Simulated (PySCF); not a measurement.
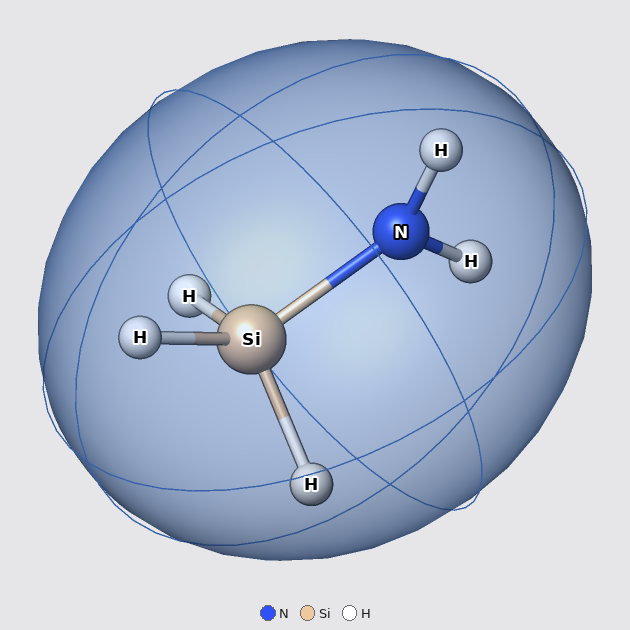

The ellipsoid shows the static dipole polarisability: its half-axes are proportional to the principal values. Geometry: a frame of a GFN2-xTB molecular-dynamics simulation, not a minimum. Level of theory: PBE0/def2-SVPD (PySCF 2.14.0).

### How large and how anisotropic is the polarisability?

Principal values 37.2, 40.6, 43.9 bohr³; mean 40.6 bohr³ (6.01 Å³); anisotropy 5.8 bohr³, so the longest axis is 1.18 times the shortest.

Time and hardware: the TDDFT PBE0/def2-SVPD run behind this (7 atoms in its input) needed 4.6 s of wall time on one thread of AMD EPYC, with a peak memory of 0.37 GiB. The host was shared with other jobs, which can slow a run.
